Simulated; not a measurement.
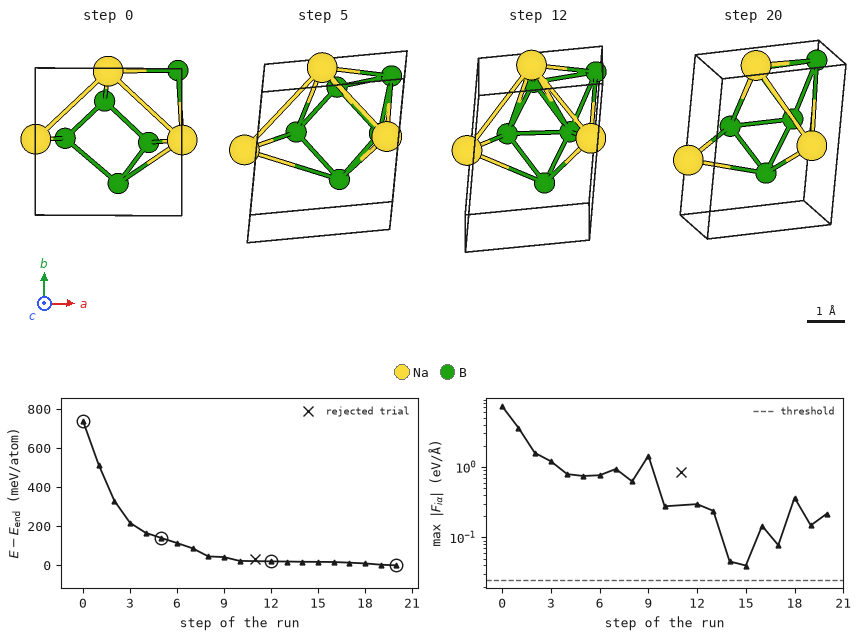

Frames of a relaxation of crystalline Na2B5 (a generated structure, set up in P1) (coarse preliminary run), marked on the history of the run. A ball-and-stick model of the cell of the calculation, seen along the c axis.

Theory: DFT PBE, scalar-relativistic, plane waves, PAW.

The input:
```yaml
crystal:
  lattice:
    - [4.0546254245, -0.0117614337, 0.0164789348]
    - [-0.0117614337, 4.073601512, -0.0428187409]
    - [0.0208511657, -0.0541795129, 5.2575434842]
  atoms:
    - { symbol: Na, position: [0.4987509374, -0.0193422954, 0.594420407] }
    - { symbol: Na, position: [1.0043301544, 0.5156695321, 0.567556451] }
    - { symbol: B, position: [0.975400817, -0.0119417747, 0.2305427863] }
    - { symbol: B, position: [0.2048482109, 0.5225983321, 0.0602439507] }
    - { symbol: B, position: [0.7751044125, 0.497686703, 0.0462301996] }
    - { symbol: B, position: [0.5670356482, 0.2177884247, 0.0720628324] }
    - { symbol: B, position: [0.4745298196, 0.7775410781, 0.061681093] }
basis:
  ecutwfc: 420
kpoints:
  mp_grid: { grid: [6, 6, 4] }
hamiltonian:
  xc: pbe
scf:
  occupations: { method: gaussian, width: 0.2 }
  lower_state_search: "off"
output:
  forces: true
  stress: true
  eigenvalues: true
relax:
  adjacent_minimum: "off"
  f_tol: 0.025
  max_steps: 60
  cell: { stress_tol: 0.25 }
```

Run as
```bash
dft run input.yaml --threads 1 --pin off --max-ram 2560MiB --backend cpu --events-out ev --progress --plain --runs-dir out
```

Question: What happens along the run?

Answer: The run was cut off at its time limit before the relaxation converged, so the last structure is only a point on the way. After 19 accepted moves (20 points after the start) the energy has fallen by 740 meV per atom. Largest force component: 7.2 eV/Å at the start, 0.22 eV/Å at the end. The pressure goes from 5.89 to 0.76 GPa. The line search rejected the trial step at point 11 of the run, counted from 0. Na2 moves most relative to the cell: 0.64 Å along [−2 −2 −1]. Largest moves by element: Na 0.64 Å, B 0.59 Å. The volume changes by −12.4 %, with a 4.055 → 3.498 Å (−13.7 %), b 4.074 → 4.496 Å (+10.4 %), c 5.258 → 5.413 Å (+3.0 %), α 91.2° → 103.9°, β 89.5° → 72.9°, γ 90.3° → 79.6°. Some distances before and after: Na1–B6 4.615 → 2.703 Å, Na1–B5 4.294 → 2.711 Å, Na2–B7 4.405 → 2.896 Å, Na1–B3 3.946 → 2.710 Å. Among the angles between lasting bonds that change: B4–B7–B6 145.2° → 179.3°, Na2–B5–B4 72.5° → 106.4°, B6–B4–B7 83.8° → 117.3°. The space group stays P1 (No. 1). From step 0 to 5: B3 moves most (0.59 Å), volume −7.5 %, energy −600 meV per atom. From step 5 to 12: B atoms move most (0.24 Å), volume −7.0 %, energy −120 meV per atom. From step 12 to 20: Na2 moves most (0.61 Å), volume +1.8 %, energy −20.4 meV per atom.

Cost: the PBE cell relaxation behind this (7 atoms in its input) was stopped at its time limit after 6.5 min of wall time on one thread of Arm Neoverse V1, with a peak memory of 0.39 GiB. The host was shared, so the time is rough. The program was a development build.
